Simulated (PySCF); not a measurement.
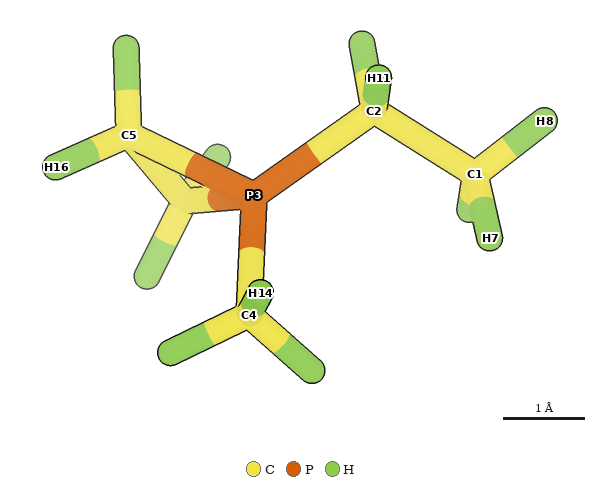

**Figure 1.** The structure (stick view, seen at a tilt; atoms are numbered from 1 in the order of the input). Bond lengths as drawn: C–C 1.53 to 1.54 Å, C–H 1.08 to 1.09 Å and C–P 1.80 to 1.83 Å.

## C₅H₁₂P (charge +1): NMR shielding calculation

System: C₅H₁₂P, charge +1.
Method: GIAO PBE0/pcSseg-1 NMR shielding, non-relativistic, gas phase (PySCF 2.14.0).

The geometry comes from this level: GFN2-xTB. Figures and captions count atoms from 1; the log counts them from 0 in places.

## The program's output
```
coarse grid: 14496 points
cycle   1  E = -538.3513894546  dE =  8.472e-01  |g| = 4.163e-01  |ddm| = 3.615e+00
cycle   2  E = -538.3387737644  dE =  1.262e-02  |g| = 4.754e-01  |ddm| = 9.217e-01
cycle   3  E = -538.3945730260  dE = -5.580e-02  |g| = 4.270e-02  |ddm| = 5.199e-01
cycle   4  E = -538.3948746875  dE = -3.017e-04  |g| = 2.714e-02  |ddm| = 7.266e-02
cycle   5  E = -538.3950701297  dE = -1.954e-04  |g| = 3.230e-03  |ddm| = 2.782e-02
cycle   6  E = -538.3950725395  dE = -2.410e-06  |g| = 9.026e-04  |ddm| = 3.761e-03
final grid: 132432 points
cycle   7  E = -538.4322444024  dE = -3.454e-05  |g| = 8.945e-03  |ddm| = 2.577e-02
cycle   8  E = -538.4322390984  dE =  5.304e-06  |g| = 1.018e-02  |ddm| = 1.450e-02
cycle   9  E = -538.4322644902  dE = -2.539e-05  |g| = 6.025e-04  |ddm| = 8.093e-03
cycle  10  E = -538.4322645768  dE = -8.663e-08  |g| = 2.107e-04  |ddm| = 8.878e-04
cycle  11  E = -538.4322645882  dE = -1.140e-08  |g| = 4.750e-05  |ddm| = 2.386e-04
cycle  12  E = -538.4322645887  dE = -5.243e-10  |g| = 1.619e-05  |ddm| = 6.167e-05
```

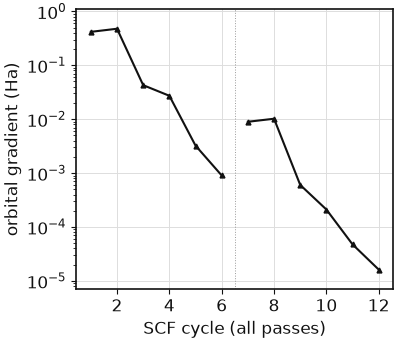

**Figure 2.** Convergence of the self-consistent field: orbital gradient against the SCF cycle. The dotted line marks the change from a coarse to the final integration grid. The first 6 cycles use a coarse grid, the final grid takes over at cycle 7, and the field converges after 12 cycles in all.

```
converged SCF energy = -538.4322645887

GIAO shielding tensors (ppm)
atom      isotropic    diamagn.    paramagn.     s11        s22        s33       span
  0 C      176.805     248.598     -71.792    167.666    173.882    188.868     21.201
  1 C      163.692     255.782     -92.089    143.765    162.801    184.509     40.744
  2 P      438.017     971.000    -532.983    280.686    287.322    746.043    465.356
  3 C      182.222     254.877     -72.654    162.088    184.281    200.299     38.210
  4 C      174.602     260.245     -85.643    142.298    180.903    200.606     58.308
  5 C      176.657     258.403     -81.746    142.887    182.119    204.964     62.077
  6 H       30.157      30.102       0.055     25.068     29.104     36.299     11.232
  7 H       29.438      27.018       2.420     24.181     25.958     38.174     13.994
  8 H       30.200      30.337      -0.137     25.020     29.257     36.323     11.303
  9 H       29.996      31.973      -1.977     23.811     28.821     37.357     13.546
 10 H       28.676      30.852      -2.176     23.265     27.500     35.263     11.999
 11 H       30.419      29.495       0.924     24.180     27.667     39.412     15.232
 12 H       28.966      30.165      -1.200     23.532     26.988     36.377     12.845
 13 H       29.315      29.289       0.027     24.198     26.246     37.502     13.304
 14 H       29.436      31.307      -1.871     24.067     25.565     38.676     14.609
 15 H       29.492      30.836      -1.343     24.114     25.393     38.970     14.855
 16 H       29.582      31.118      -1.535     24.329     25.464     38.954     14.625
 17 H       29.544      31.591      -2.048     24.421     25.569     38.641     14.220
```

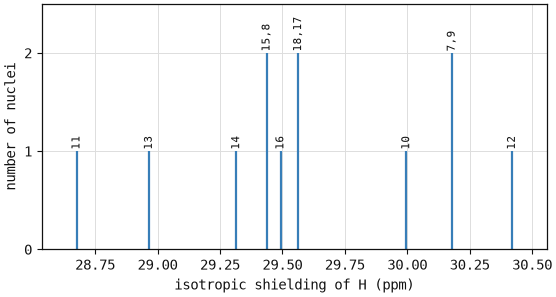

**Figure 3.** Isotropic shieldings of the hydrogen nuclei in this fixed geometry, labelled by atom number; shielding grows to the right, so chemical shift grows to the left. The least shielded is H11 (28.7 ppm), the most shielded H12 (30.4 ppm).

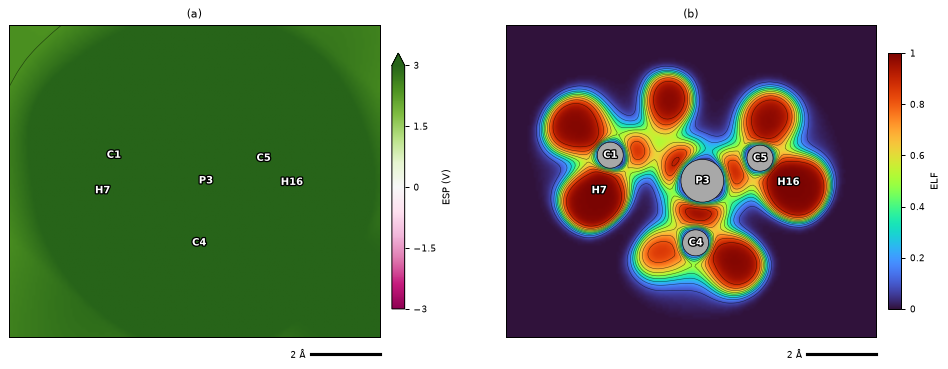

**Figure 4.** (a) electrostatic potential; (b) electron localisation function on the plane of atoms C4, P3 and C5. Grey discs, where drawn, cover atomic cores. C–P (1.81 Å): the ELF peaks at about 0.95 between the atoms, which marks localised, shared-pair bonding. The potential has no marked negative region in this plane.

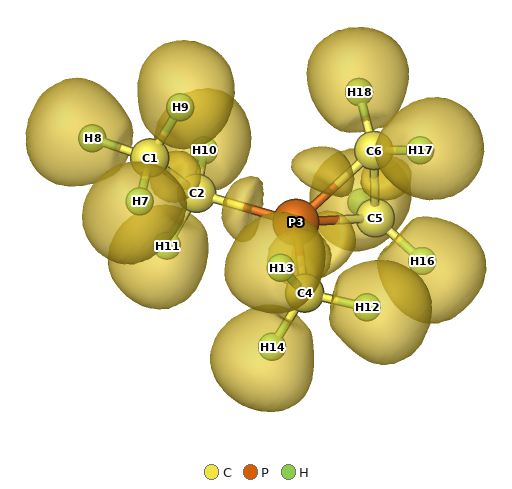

**Figure 5.** Isosurface of the ELF at 0.8 (yellow), seen at an oblique angle. Core shells and regions of very low density are left out. The ELF exceeds this value in two regions between bonded C–C atoms (shared pairs), four regions between bonded C–P atoms (shared pairs) and twelve regions around hydrogen nuclei. Values along the shortest contacts: C–C (1.53 Å): the ELF peaks at about 0.95 between the atoms (a covalent bond).

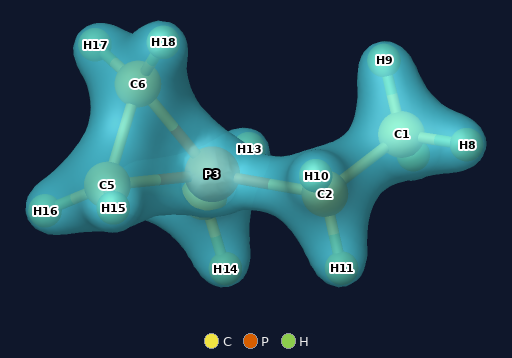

**Figure 6.** Isosurface of the electron density at 0.8 e/Å³ (cyan), seen from the side. At this value the surface is in one piece. On the grid the lowest density along these lines, outside the cores, is 1.6 e/Å³ (C–C, 1.53 Å), 1 e/Å³ (C–P, 1.80 Å) and 1.9 e/Å³ (C–H, 1.08 Å).

This output came from the following input.

## The input
```
{"job": {"kind": "nmr", "xc": "PBE0", "basis": "pcSseg-1"}, "charge": 1, "multiplicity": 1}
C      2.093660    -1.026722    -0.010411
C      1.145310    -0.284991     0.927335
P     -0.436100     0.099784     0.096764
C     -1.400671    -1.278769    -0.574313
C     -1.330246     1.580016     0.583581
C     -0.574233     1.672257    -0.758940
H      1.694103    -1.998307    -0.291473
H      3.042874    -1.190352     0.493499
H      2.283266    -0.451122    -0.914176
H      1.571523     0.669239     1.249069
H      0.926319    -0.884680     1.815497
H     -2.340989    -0.892942    -0.966452
H     -0.842904    -1.763446    -1.375849
H     -1.603523    -2.004210     0.213925
H     -0.946229     2.166723     1.407570
H     -2.411365     1.557796     0.543441
H     -1.171569     1.715911    -1.660061
H      0.292013     2.320131    -0.790663
```

The first line tells a small driver script what to run in PySCF; the rest is the geometry in Å.

Run as:
```bash
OMP_NUM_THREADS=1 python <driver script> task.json out
```

## Results in brief

- outcome: converged
- total energy: −538.432265 hartree
- HOMO: −13.46 eV
- LUMO: −4.42 eV
- isotropic shielding, C: 163.7 to 182.2 ppm
- isotropic shielding, P: 438.0 ppm
- isotropic shielding, H: 28.7 to 30.4 ppm
- hardware: 1 CPU thread, shared host
- wall time: 28 s
- peak memory: 0.77 GiB

Hardware: one thread of Arm Neoverse V1. The machine was shared with other jobs.
